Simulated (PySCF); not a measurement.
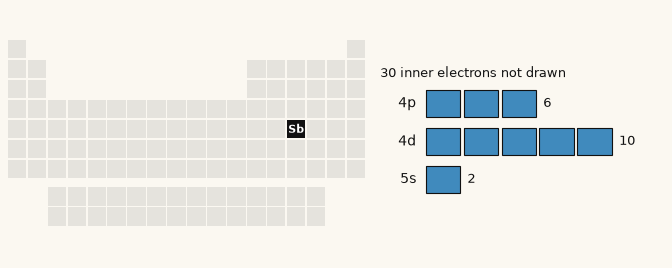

*Left, the place of antimony in the periodic table; right, the outer shells of the nominal configuration: a box for each of the 2l + 1 orbitals, shaded by the share of the shell that is filled, with the electron count at the right.*

# Atomic calculation for Sb³⁺

System: Sb³⁺, configuration 1s2 2s2 2p6 3s2 3p6 3d10 4s2 4p6 4d10 5s2, multiplicity 1.
Method: unrestricted TPSS, jorge-DZP-DKH, non-relativistic, point nucleus (PySCF).

## Input
```python
from pyscf import gto, scf, dft, mp, cc
import basis_set_exchange as bse
mol = gto.M(atom="Sb 0 0 0", charge=3, spin=0, symmetry="D2h",
            basis=gto.basis.parse(bse.get_basis("jorge-DZP-DKH", elements=["Sb"], fmt="nwchem", header=False)))
mf = dft.UKS(mol, xc="TPSS")
mf.irrep_nelec = {'Ag': (9, 9), 'B1g': (2, 2), 'B2g': (2, 2), 'B3g': (2, 2), 'B1u': (3, 3), 'B2u': (3, 3), 'B3u': (3, 3)}
mf.kernel()
```

The script is an equivalent of what the driver set up; the driver started from orbitals of its own, so the log can be shorter than this script's would be, and it computed the properties (radii, ⟨L²⟩, response) afterwards. It held the occupations shell by shell, which the script's counts by irreducible representation don't always enforce.

The run was one of a batch that the task file lists, launched with:
```bash
OMP_NUM_THREADS=1 python <driver script> TASK.json OUT
```

## Log (extracts)
```
damping factor = 0
level_shift factor = 0
DIIS = <class 'pyscf.scf.diis.CDIIS'>
diis_start_cycle = 1
diis_space = 10
diis_damp = 0
SCF conv_tol = 1e-09
SCF conv_tol_grad = None
number electrons alpha = 24  beta = 24
XC functionals = TPSS
    J. Tao, J. P. Perdew, V. N. Staroverov, and G. E. Scuseria.,  Phys. Rev. Lett. 91, 146401 (2003)
    J. P. Perdew, J. Tao, V. N. Staroverov, and G. E. Scuseria.,  J. Chem. Phys. 120, 6898 (2004)
    J. Tao, J. P. Perdew, V. N. Staroverov, and G. E. Scuseria.,  Phys. Rev. Lett. 91, 146401 (2003)
    J. P. Perdew, J. Tao, V. N. Staroverov, and G. E. Scuseria.,  J. Chem. Phys. 120, 6898 (2004)
cycle= 1 E= -6247.65257840036  delta_E= -0.00595  |g|= 0.00779  |ddm|= 0.306
cycle= 2 E= -6247.6525790556  delta_E= -6.55e-07  |g|= 0.000716  |ddm|= 0.00141
cycle= 3 E= -6247.65257906336  delta_E= -7.76e-09  |g|= 5.16e-05  |ddm|= 0.000325
cycle= 4 E= -6247.65257906389  delta_E= -5.31e-10  |g|= 1.44e-05  |ddm|= 0.000118
converged SCF energy = -6247.65257906389  <S^2> = -4.2632564e-14  2S+1 = 1
```

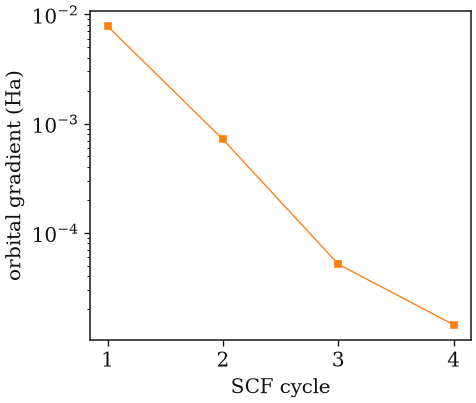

*Convergence: orbital gradient against the SCF cycle.*

The residual falls at every step. It goes from 0.0078 to 1.4×10⁻⁵ in 4 steps.

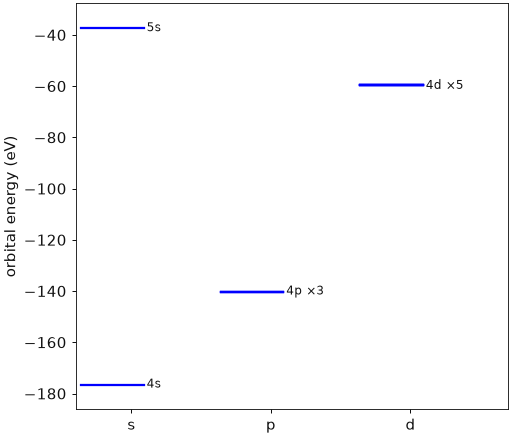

*Orbital energies of the mean field, from the top down to −176.5 eV, by angular momentum; ×n counts the orbitals under one label.*

The highest filled orbital is 5s at −37.4 eV, the lowest empty one p at −28.1 eV.

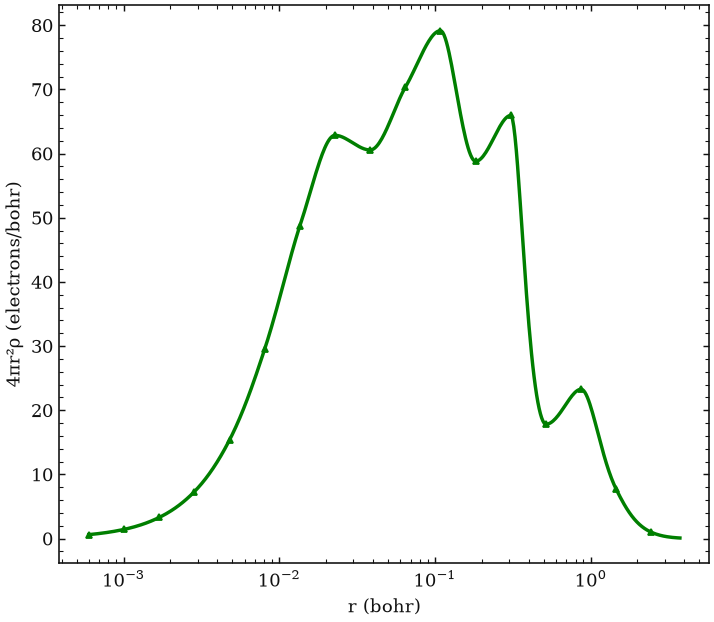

*Spherically averaged radial density 4πr²ρ of the mean field; markers are the stored points, which are sparse, and the line is a monotone interpolation between them.*

The largest stored value is 79.1 electrons/bohr at r = 0.11 bohr. Root-mean-square radii of the shells: 3p 0.361, 3s 0.368, 4s 0.851, 4p 0.896, 4d 1.17, 5s 2.19 bohr.

## What the run reported

- outcome: converged
- total energy: −6247.6526 hartree
- kinetic energy: 6161.2426 hartree
- SCF iterations: 4
- hardware: 1 thread of Arm Neoverse V1, 23 GiB of memory available, shared host
- wall time: 1 s

## What is odd here

The input is odd on purpose: basis contracted for another Hamiltonian. The program ran to the end. Its numbers are those of this setting; this run alone doesn't show how far the oddity moves them. Relativity is left out, which matters for an atom this heavy.
